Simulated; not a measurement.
# ZrSeS and HfSeS side by side

ZrSeS and HfSeS in single layers of one structure, both calculated with the LDA functional. They differ in one element alone, Zr and Hf, which stand in one column of the periodic table. Each panel has its zero at its own valence-band top.

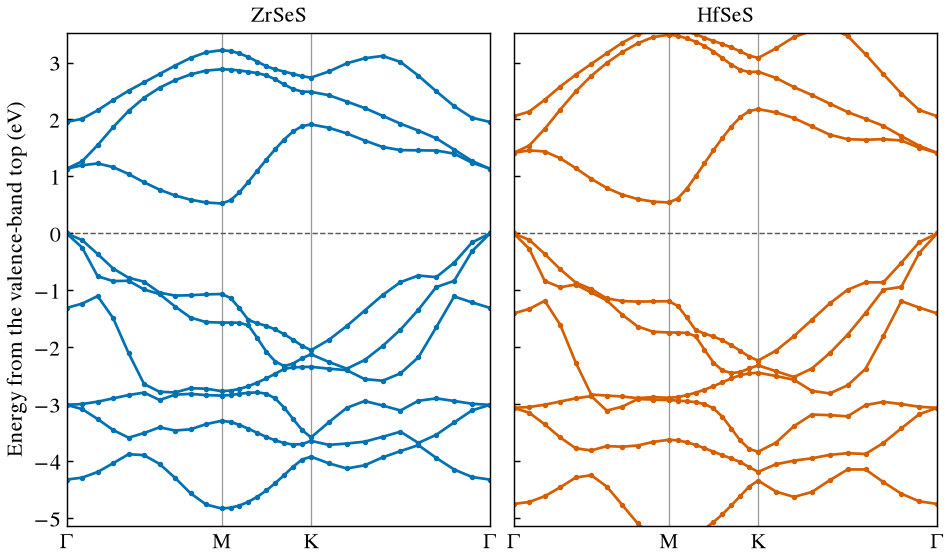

```
compound  a (Å)  gap on the path (eV)      kind  valence top  conduction bottom
   ZrSeS   3.66                  0.53  indirect            Γ                  M
   HfSeS   3.63                  0.54  indirect            Γ                  M
```

From ZrSeS to HfSeS the gap rises, from 0.53 to 0.54 eV. Both gaps are indirect on this path. Spin–orbit coupling is left out, which matters most for the heaviest of them.

Wall times of the underlying runs (SCF and bands, LDA, 3 atoms, k-mesh 6×6×1, cutoff 420 eV), on shared hosts:

| formula | hardware | wall time |
| --- | --- | --- |
| ZrSeS | 4 threads of Arm Neoverse V1 | 4.6 s |
| HfSeS | 8 threads of Arm Neoverse V1 | 3.5 s |
